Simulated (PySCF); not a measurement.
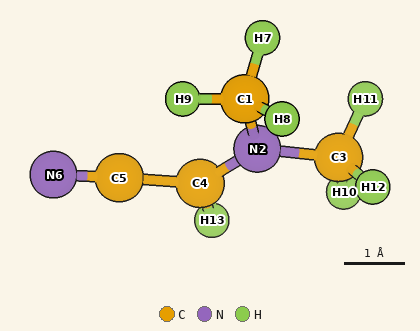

The structure (ball-and-stick view, seen at a tilt; atoms are numbered from 1 in the order of the input).

## Spin–spin coupling calculation of C4H7N2 (charge +1)

System: C4H7N2, charge +1.
Method: PBE/Sadlej pVTZ indirect spin-spin coupling, non-relativistic, gas phase (PySCF 2.14.0).

The geometry comes from this level: GFN2-xTB. It belongs to a series of runs on one base structure; here: PBE/Sadlej pVTZ; damp 0.2. Figures and captions count atoms from 1; the log counts them from 0 in places.

## Input
```
{"job": {"kind": "j", "xc": "PBE", "basis": "Sadlej pVTZ", "scf": {"damp": 0.2}}, "charge": 1, "multiplicity": 1}
C      0.406018     1.175999     0.414143
N     -0.166919    -0.058857    -0.040262
C     -1.582597    -0.035590    -0.260765
C      0.531764    -1.113254    -0.237941
C      1.933081    -1.175624    -0.055512
N      3.066922    -1.256471     0.075166
H      0.007585     1.429052     1.400096
H      0.129426     1.986750    -0.262944
H      1.491518     1.116262     0.478629
H     -1.967261    -1.018244    -0.527638
H     -2.095417     0.319314     0.635891
H     -1.819783     0.665973    -1.064796
H      0.061276    -2.034824    -0.571794
```

The first line tells a small driver script what to run in PySCF; the rest is the geometry in Å.

Hardware: 1 CPU thread, shared host.

Run as:
```bash
OMP_NUM_THREADS=1 python <driver script> task.json out
```

## Log
```
damping 0.20 in the first 6 cycles
final grid: 104424 points
cycle   1  E = -265.4555908914  dE =  1.018e+00  |g| = 5.654e-01  |ddm| = 5.845e+01
cycle   2  E = -265.0598585987  dE =  3.957e-01  |g| = 1.350e+00  |ddm| = 1.129e+01
cycle   3  E = -263.6544490972  dE =  1.405e+00  |g| = 2.701e+00  |ddm| = 1.404e+01
cycle   4  E = -257.8327234269  dE =  5.822e+00  |g| = 4.395e+00  |ddm| = 3.433e+01
cycle   5  E = -210.8623848446  dE =  4.697e+01  |g| = 1.027e+01  |ddm| = 1.468e+02
cycle   6  E = -193.8800102227  dE =  1.698e+01  |g| = 1.352e+01  |ddm| = 4.034e+02
cycle   7  E = -97.9662786250  dE =  9.591e+01  |g| = 1.625e+01  |ddm| = 1.090e+03
cycle   8  E = -185.6240549081  dE = -8.766e+01  |g| = 9.844e+00  |ddm| = 1.223e+03
cycle   9  E = -203.3680908892  dE = -1.774e+01  |g| = 1.073e+01  |ddm| = 6.816e+02
cycle  10  E = -252.0781620828  dE = -4.871e+01  |g| = 5.162e+00  |ddm| = 1.677e+02
cycle  11  E = -253.3832887514  dE = -1.305e+00  |g| = 5.688e+00  |ddm| = 4.458e+01
cycle  12  E = -264.5640204120  dE = -1.118e+01  |g| = 1.815e+00  |ddm| = 3.248e+01
cycle  13  E = -265.3308931496  dE = -7.669e-01  |g| = 8.913e-01  |ddm| = 1.053e+01
cycle  14  E = -265.3470113359  dE = -1.612e-02  |g| = 8.931e-01  |ddm| = 5.359e+00
cycle  15  E = -265.5071829177  dE = -1.602e-01  |g| = 3.638e-01  |ddm| = 2.365e+00
cycle  16  E = -265.5338014311  dE = -2.662e-02  |g| = 1.618e-01  |ddm| = 1.472e+00
cycle  17  E = -265.5390376307  dE = -5.236e-03  |g| = 5.989e-02  |ddm| = 6.796e-01
cycle  18  E = -265.5397820842  dE = -7.445e-04  |g| = 1.653e-02  |ddm| = 2.493e-01
cycle  19  E = -265.5398496891  dE = -6.760e-05  |g| = 3.725e-03  |ddm| = 1.997e-01
cycle  20  E = -265.5398533774  dE = -3.688e-06  |g| = 9.978e-04  |ddm| = 3.969e-02
cycle  21  E = -265.5398536240  dE = -2.466e-07  |g| = 3.723e-04  |ddm| = 9.406e-03
cycle  22  E = -265.5398536592  dE = -3.517e-08  |g| = 1.031e-04  |ddm| = 3.159e-03
cycle  23  E = -265.5398536620  dE = -2.821e-09  |g| = 1.898e-05  |ddm| = 7.451e-04
cycle  24  E = -265.5398536620  dE = -5.411e-11  |g| = 1.104e-05  |ddm| = 1.958e-04
converged SCF energy = -265.5398536620

Indirect spin-spin couplings (Hz)
  i      j    bonds     total        FC       PSO       DSO        SD
  0 C    1 N    1     -4.678    -5.014     0.809    -0.106    -0.367
  0 C    2 C    2      2.453     2.737    -0.248    -0.036         -
  0 C    3 C    2      1.182     1.753    -0.508    -0.064         -
  0 C    4 C    3      3.500     3.553    -0.093     0.041         -
  0 C    6 H    1    126.447   125.470     0.215     0.762         -
  0 C    7 H    1    126.793   125.824     0.208     0.761         -
  0 C    8 H    1    127.093   126.140     0.153     0.799         -
  0 C    9 H    3      6.330     6.558     0.342    -0.570         -
  0 C   10 H    3      2.050     2.077    -0.004    -0.023         -
  0 C   11 H    3      1.586     1.631     0.034    -0.079         -
  0 C   12 H    3      5.960     6.267     0.305    -0.612         -
  1 N    2 C    1     -5.180    -5.484     0.768    -0.103    -0.362
  1 N    3 C    1    -20.303   -24.409     6.003    -0.107    -1.791
  1 N    4 C    2     -0.238    -0.640     0.155    -0.004     0.252
  1 N    5 N    3      0.520     0.144    -0.296    -0.016     0.688
  1 N    6 H    2      1.658     1.724    -0.054     0.022    -0.034
  1 N    7 H    2      1.384     1.429    -0.020     0.024    -0.049
  1 N    8 H    2      0.544     0.394     0.122     0.038    -0.011
  1 N    9 H    2      0.621     0.452     0.128     0.058    -0.017
  1 N   10 H    2      1.507     1.542    -0.018     0.029    -0.046
  1 N   11 H    2      1.733     1.785    -0.047     0.026    -0.032
  1 N   12 H    2     -0.875    -1.861     0.833     0.151     0.002
  2 C    3 C    2      4.977     5.416    -0.378    -0.061         -
  2 C    4 C    3      4.607     4.644     0.038    -0.075         -
  2 C    6 H    3      1.541     1.584     0.044    -0.088         -
  2 C    7 H    3      2.089     2.111     0.004    -0.026         -
  2 C    8 H    3      6.591     6.805     0.346    -0.560         -
  2 C    9 H    1    125.732   124.767     0.234     0.731         -
  2 C   10 H    1    127.653   126.705     0.213     0.735         -
  2 C   11 H    1    126.813   125.860     0.218     0.736         -
  2 C   12 H    3      4.768     4.907    -0.130    -0.009         -
  3 C    4 C    1     87.562    90.233    -2.964     0.293         -
  3 C    5 N    2      3.645     4.359    -0.805     0.066     0.026
  3 C    6 H    3      4.627     4.875     0.186    -0.434         -
  3 C    7 H    3      5.420     5.677     0.230    -0.487         -
  3 C    8 H    3      4.918     5.308    -0.424     0.034         -
  3 C    9 H    3      5.548     5.854    -0.384     0.079         -
  3 C   10 H    3      6.042     6.309     0.206    -0.473         -
  3 C   11 H    3      5.094     5.354     0.163    -0.424         -
  3 C   12 H    1    173.084   172.655    -0.561     0.991         -
  4 C    5 N    1     -4.640    -1.257     1.742    -0.009    -5.116
  4 C    6 H    4     -2.324    -2.290     0.108    -0.141         -
  4 C    7 H    4     -1.874    -1.824     0.139    -0.189         -
  4 C   10 H    4     -1.427    -1.349     0.195    -0.274         -
  4 C   11 H    4     -2.156    -2.083     0.185    -0.258         -
  4 C   12 H    2      4.155     4.571    -0.291    -0.125         -
  5 N   11 H    5     -0.155    -0.204    -0.097     0.118     0.028
  5 N   12 H    3     -0.902    -0.480    -0.581     0.212    -0.054
  6 H    7 H    2    -18.944   -18.496     1.887    -2.335         -
  6 H    8 H    2    -12.804   -12.302     1.840    -2.343         -
  6 H    9 H    4     -0.745    -0.289     1.273    -1.729         -
  6 H   10 H    4     -1.834    -2.164    -0.899     1.229         -
  6 H   11 H    4     -2.672    -2.424     0.754    -1.002         -
  6 H   12 H    4     -3.252    -2.701     1.389    -1.940         -
  7 H    8 H    2    -11.674   -11.146     1.859    -2.387         -
  7 H    9 H    4     -0.266     0.221     1.358    -1.844         -
  7 H   10 H    4     -1.890    -1.798     0.338    -0.430         -
  7 H   11 H    4     -1.780    -2.116    -0.918     1.254         -
  7 H   12 H    4     -2.330    -1.768     1.429    -1.991         -
  8 H    9 H    4      2.638     3.185     1.509    -2.057         -
  8 H   10 H    4     -0.278     0.193     1.324    -1.794         -
  8 H   11 H    4     -0.749    -0.312     1.232    -1.670         -
  8 H   12 H    4     -0.687    -0.010     1.345    -2.021         -
  9 H   10 H    2    -11.623   -11.042     1.982    -2.564         -
  9 H   11 H    2    -12.496   -11.938     1.973    -2.532         -
  9 H   12 H    4      0.262    -0.259    -1.367     1.888         -
 10 H   11 H    2    -18.879   -18.418     1.920    -2.381         -
 10 H   12 H    4     -2.480    -2.100     1.016    -1.396         -
 11 H   12 H    4     -2.966    -2.644     0.875    -1.197         -
```

## Results in brief

- outcome: converged
- total energy: −265.539854 hartree
- HOMO: −13.54 eV
- LUMO: −9.43 eV
- wall time: 52 s
- peak memory: 0.62 GiB

## Notes

Settings chosen away from the usual ones: PBE/Sadlej pVTZ; damp 0.2.

Hardware: one thread of Arm Neoverse V2. The machine was shared with other jobs.
